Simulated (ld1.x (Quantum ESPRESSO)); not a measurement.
**Pseudopotential generation for neodymium: PAW, PBE**

Task: generate the file, and judge it by its errors in other configurations, its logarithmic derivatives, its ghosts and its cutoff.

Method: ld1.x (Quantum ESPRESSO) 7.5, PBE, scalar-relativistic.

## Step 1: The atom and the settings

The settings as typed:

```
element                 : neodymium (Nd, Z = 60)
type                    : PAW
frozen core             : [Kr] 4d10
valence charge          : 14
reference configuration : 4f4 5s2 5p6 5d0 6s2 6p0
partial waves           : 5s (bound): rcut 2.20, rcutus 2.35 bohr; 6s (bound): rcut 2.20, rcutus 2.35 bohr; 5p (bound): rcut 2.30, rcutus 3.05 bohr; 6p (bound, empty): rcut 2.30, rcutus 3.05 bohr; 5d (bound, empty): rcut 2.70, rcutus 3.65 bohr; 5d channel at 1.3 Ry: rcut 2.70, rcutus 3.65 bohr; 4f (bound): rcut 1.00, rcutus 1.35 bohr; 4f channel at 0.8 Ry: rcut 1.00, rcutus 1.35 bohr
local potential         : all-electron potential smoothed inside 1.05 bohr (lloc = -1)
core correction         : Bessel-smoothed model core inside 0.80 bohr
augmentation charge     : PSQ, inside the norm-conserving radii
```

## Step 2: Generation

Input file Nd.in:

```
 &input
   title='Nd', zed=60., rel=1, dft='PBE', iswitch=3,
   config='[Xe] 4f4 5d0 6s2 6p0',
   nld=4, rlderiv=3.95, eminld=-5.0, emaxld=5.0, deld=0.02
 /
 &inputp
   pseudotype=3, lpaw=.true., tm=.true., lloc=-1, rcloc=1.05,
   nlcc=.true., new_core_ps=.true., rcore=0.80,
   which_augfun='PSQ', rmatch_augfun_nc=.true.,
   file_pseudopw='Nd.UPF', file_wfcaegen='ae.wfc', file_wfcncgen='nc.wfc', file_beta='beta', file_chi='chi', file_wfcusgen='us.wfc'
 /
8
5S  1  0   2.00   0.00  2.20  2.35  0.0
6S  2  0   2.00   0.00  2.20  2.35  0.0
5P  2  1   6.00   0.00  2.30  3.05  0.0
6P  3  1   0.00   0.00  2.30  3.05  0.0
5D  3  2   0.00   0.00  2.70  3.65  0.0
5D  3  2   0.00   1.30  2.70  3.65  0.0
4F  4  3   4.00   0.00  1.00  1.35  0.0
4F  4  3   0.00   0.80  1.00  1.35  0.0
 &test
   configts(1)='4f4 5s2 5p6 5d0 6s2 6p0'
 /
```

Started as:

```bash
ld1.x < Nd.in > Nd.out
```

Output in Nd.out (without the banner and most projector matrices):

```text
     Program LD1 v.7.5
     --------------------------- All-electron run ----------------------------

     Nd
     scalar relativistic calculation

     atomic number is 60.00
     dft =PBE   lsd =0 sic =0 latt =0  beta=0.20 tr2=1.0E-14
     Exchange-correlation= PBE
                           (   1   4   3   4   0   0   0)
     mesh =1257 r(mesh) = 100.04854 a.u. xmin = -7.00 dx = 0.01250
     1 Ry =  13.60569312 eV, c = 137.03599908

     n l     nl                  e(Ry)          e(Ha)          e(eV)
     1 0     1S 1( 2.00)     -3190.1189     -1595.0594    -43403.7785
     2 0     2S 1( 2.00)      -515.9784      -257.9892     -7020.2431
     2 1     2P 1( 6.00)      -461.2298      -230.6149     -6275.3515
     3 0     3S 1( 2.00)      -111.9436       -55.9718     -1523.0700
     3 1     3P 1( 6.00)       -94.6801       -47.3401     -1288.1884
     4 0     4S 1( 2.00)       -22.2614       -11.1307      -302.8824
     4 1     4P 1( 6.00)       -16.6084        -8.3042      -225.9694
     3 2     3D 1(10.00)       -70.7413       -35.3706      -962.4844
     5 0     5S 1( 2.00)        -2.9740        -1.4870       -40.4628
     5 1     5P 1( 6.00)        -1.6235        -0.8117       -22.0885
     4 2     4D 1(10.00)        -8.5754        -4.2877      -116.6739
     4 3     4F 1( 4.00)        -0.1287        -0.0644        -1.7511
     5 2     5D 1( 0.00)        -0.1409        -0.0705        -1.9173
     6 0     6S 1( 2.00)        -0.2574        -0.1287        -3.5017
     6 1     6P 1( 0.00)        -0.0905        -0.0453        -1.2318

     final scf error:  2.0E-15 reached in  33 iterations

     Etot =  -19247.976099 Ry,   -9623.988049 Ha, -261882.056035 eV

     Ekin =   20487.125564 Ry,   10243.562782 Ha,  278741.543393 eV
     Encl =  -46749.361189 Ry,  -23374.680594 Ha, -636057.462031 eV
     Eh   =    7458.516287 Ry,    3729.258143 Ha,  101478.283748 eV
     Exc  =    -444.256760 Ry,    -222.128380 Ha,   -6044.421145 eV

     normalization and overlap integrals

     s(1S/1S) =  1.000000  <r> =   0.0236  <r2> =    0.0008  r(max) =   0.0151
     s(2S/2S) =  1.000000  <r> =   0.1010  <r2> =    0.0120  r(max) =   0.0857
     s(2P/2P) =  1.000000  <r> =   0.0888  <r2> =    0.0096  r(max) =   0.0693
     s(3S/3S) =  1.000000  <r> =   0.2663  <r2> =    0.0810  r(max) =   0.2449
     s(3P/3P) =  1.000000  <r> =   0.2645  <r2> =    0.0811  r(max) =   0.2389
     s(4S/4S) =  1.000000  <r> =   0.6073  <r2> =    0.4161  r(max) =   0.5659
     s(4P/4P) =  1.000000  <r> =   0.6431  <r2> =    0.4703  r(max) =   0.5875
     s(3D/3D) =  1.000000  <r> =   0.2417  <r2> =    0.0688  r(max) =   0.1956
     s(5S/5S) =  1.000000  <r> =   1.4729  <r2> =    2.4409  r(max) =   1.3240
     s(5P/5P) =  1.000000  <r> =   1.7289  <r2> =    3.3995  r(max) =   1.5003
     s(4D/4D) =  1.000000  <r> =   0.7070  <r2> =    0.5802  r(max) =   0.6176
     s(4F/4F) =  1.000001  <r> =   1.1296  <r2> =    1.8440  r(max) =   0.6657
     s(5D/5D) =  1.000000  <r> =   3.3226  <r2> =   13.7749  r(max) =   2.2382
     s(6S/6S) =  1.000000  <r> =   4.4360  <r2> =   22.3352  r(max) =   3.7835
     s(6P/6P) =  1.000000  <r> =   6.1391  <r2> =   43.2793  r(max) =   5.0438

     ------------------------ End of All-electron run ------------------------

     --------------------- Generating PAW atomic setup --------------------

      Generating local potential from pseudized AE potential:
      Matching radius rcloc =   1.0500

      Local pseudo, rcloc= 1.057 Estimated cut-off energy=    22.12 Ry

      Computing core charge for nlcc:

       r > 0.80 : true rho core
      Core charge pseudized with two Bessel functions
      Integrated core pseudo-charge :  27.01
      Wfc-us  5S rcutus= 2.353  Estimated cut-off energy=     9.96 Ry
      Wfc-us  6S rcutus= 2.353  Estimated cut-off energy=    19.99 Ry
      Wfc-us  5P rcutus= 3.021  Estimated cut-off energy=     9.52 Ry
      Wfc-us  6P rcutus= 3.021  Estimated cut-off energy=    17.80 Ry
      Wfc-us  5D rcutus= 3.690  Estimated cut-off energy=     8.42 Ry
      Wfc-us  5D rcutus= 3.690  Estimated cut-off energy=     7.71 Ry
      Wfc-us  4F rcutus= 1.358  Estimated cut-off energy=    85.28 Ry
      Wfc-us  4F rcutus= 1.358  Estimated cut-off energy=    95.26 Ry

     Required augmentation: PSQ   radius:    3.650000

     Q pseudized with Bessel functions
     Expected ecutrho=     615.2480 due to l1=  2   l2=  3

     Estimated PAW energy = -536.963303 Ryd

     The PAW screened D coefficients
    17.01928     8.37119     0.00000     0.00000     0.00000     0.00000
     0.00000     0.00000
     8.37119     4.05898     0.00000     0.00000     0.00000     0.00000
     0.00000     0.00000
     0.00000     0.00000     0.63077     1.64085     0.00000     0.00000
     0.00000     0.00000
     0.00000     0.00000     1.64085     1.48113     0.00000     0.00000
     0.00000     0.00000
     0.00000     0.00000     0.00000     0.00000     0.00109     0.04966
     0.00000     0.00000
     0.00000     0.00000     0.00000     0.00000     0.04966     0.22253
     0.00000     0.00000
     0.00000     0.00000     0.00000     0.00000     0.00000     0.00000
    -1.32685    -0.70134
     0.00000     0.00000     0.00000     0.00000     0.00000     0.00000
    -0.70134    -0.34910

     The PAW descreened D coefficients (US)
     4.40033     1.10942     0.00000     0.00000     0.00000     0.00000
     0.00000     0.00000
     1.10942     0.61673     0.00000     0.00000     0.00000     0.00000
     0.00000     0.00000
     0.00000     0.00000     2.90362     0.55591     0.00000     0.00000
     0.00000     0.00000
     0.00000     0.00000     0.55591    -5.16006     0.00000     0.00000
     0.00000     0.00000
     0.00000     0.00000     0.00000     0.00000     0.45672     0.89683
     0.00000     0.00000
     0.00000     0.00000     0.00000     0.00000     0.89683     5.14721
     0.00000     0.00000
     0.00000     0.00000     0.00000     0.00000     0.00000     0.00000
    11.07091     7.43760
     0.00000     0.00000     0.00000     0.00000     0.00000     0.00000
     7.43760     4.98771

     ------------------- End of pseudopotential generation -------------------

     [... the all-electron block is printed once more ...]


     Computing logarithmic derivative in   3.95280
     Computing logarithmic derivative in   3.95280
     Computing the partial wave expansion
     R is outside the sphere for l=    0 j= 0.00
     R is outside the sphere for l=    0 j= 0.00
     R is outside the sphere for l=    1 j= 0.00
     R is outside the sphere for l=    1 j= 0.00
     R is outside the sphere for l=    2 j= 0.00
     R is outside the sphere for l=    2 j= 0.00
     R is outside the sphere for l=    3 j= 0.00
     R is outside the sphere for l=    3 j= 0.00

     ---------------------- Testing the pseudopotential ----------------------

     Nd
     scalar relativistic calculation

     atomic number is 60.00   valence charge is 14.00
     dft = SLA  PW   PBX  PBC   lsd =0 sic =0 latt =0  beta=0.20 tr2=1.0E-14
     mesh =1257 r(mesh) = 100.04854 xmin = -7.00 dx = 0.01250

     n l     nl             e AE (Ry)        e PS (Ry)    De AE-PS (Ry)
     4 3     4F   1( 4.00)       -0.12871       -0.12879        0.00008
     1 0     5S   1( 2.00)       -2.97396       -2.97406        0.00009
     2 1     5P   1( 6.00)       -1.62347       -1.62356        0.00009
     3 2     5D   1( 0.00)       -0.14092       -0.14097        0.00005
     2 0     6S   1( 2.00)       -0.25737       -0.25740        0.00003
     3 1     6P   1( 0.00)       -0.09054       -0.09057        0.00003

     eps = 7.8E-15  iter =  9

     Etot =  -19247.976099 Ry,   -9623.988049 Ha, -261882.056035 eV
     Etotps =  -536.963282 Ry,    -268.481641 Ha,   -7305.757629 eV

     Ekin =     221.086964 Ry,     110.543482 Ha,    3008.041386 eV
     Encl =    -415.056890 Ry,    -207.528445 Ha,   -5647.136677 eV
     Ehrt =     101.263435 Ry,      50.631717 Ha,    1377.759216 eV
     Ecxc =    -444.256790 Ry,    -222.128395 Ha,   -6044.421553 eV
     (Ecc =     -92.837354 Ry,     -46.418677 Ha,   -1263.116553 eV)

     ---------------------- End of pseudopotential test ----------------------
```

Run time: 3.3 s. Hardware: 1 thread of Neoverse-V1, shared host. (Generation and the later configuration tests together.)

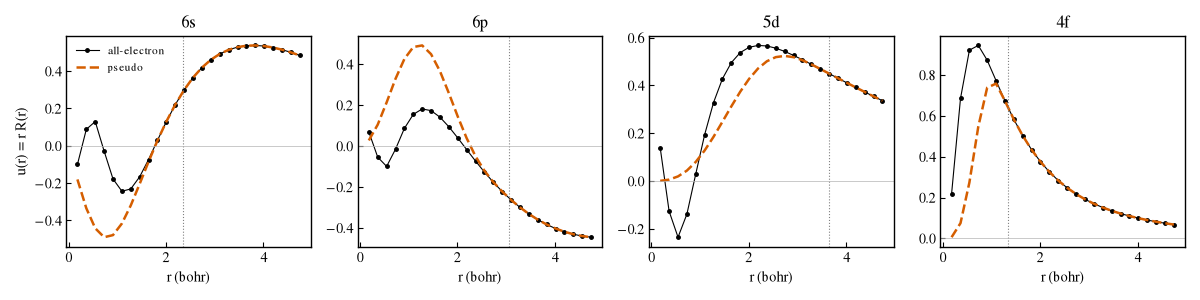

All-electron and pseudo partial waves (6s, 6p, 5d, 4f), with the matching radii dotted. The curves join 26 sampled radii, too few to resolve the innermost nodes.

[end of part 1 of 2]
